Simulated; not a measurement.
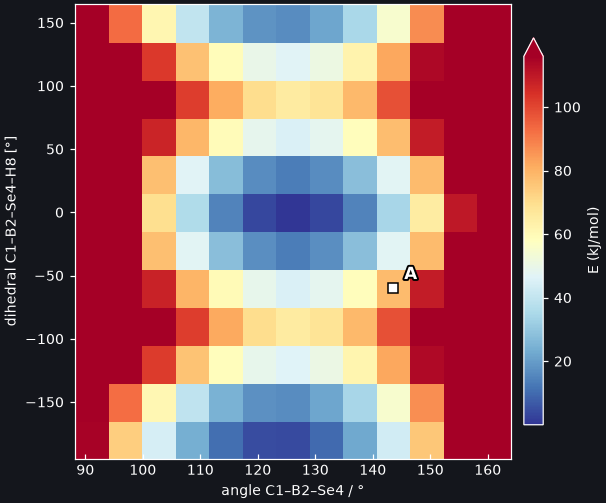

CH₄BBrSe, SMILES CB([SeH])Br. 
- First axis: angle C1–B2–Se4. Second axis: dihedral C1–B2–Se4–H8.
- Nothing is relaxed (all other coordinates rigid).
- The scan uses a 13 × 12 grid.
- Points are written as (first, second).
- All energies are given in kJ/mol relative to the relaxed molecule at the same level.
- Energies and slopes of some neighbouring points disagree (a jump in structure or state, or too coarse a mesh).
- The calculation used RKS PBE-D4/def2-TZVP.

The picture shows one coloured cell a grid point, one colour for all values above the top of the scale, the point A.

**Is A at rest? If not, where is it pushed?**

A, at (143.6°, −60°), is not a stationary point. The computed force is 4.2 kJ/mol for each degree towards smaller values of angle C1–B2–Se4 and 1.1 kJ/mol for each degree towards larger values of dihedral C1–B2–Se4–H8.

Timing: the run behind this (8 atoms in its input) needed 35 min of wall time on one thread of Arm Neoverse N1. Command: `dft run input.yaml --threads 1 --pin off --max-ram 2560MiB --backend cpu --events-out ev --progress --plain --runs-dir out`. The host was shared, and the program was a development build.
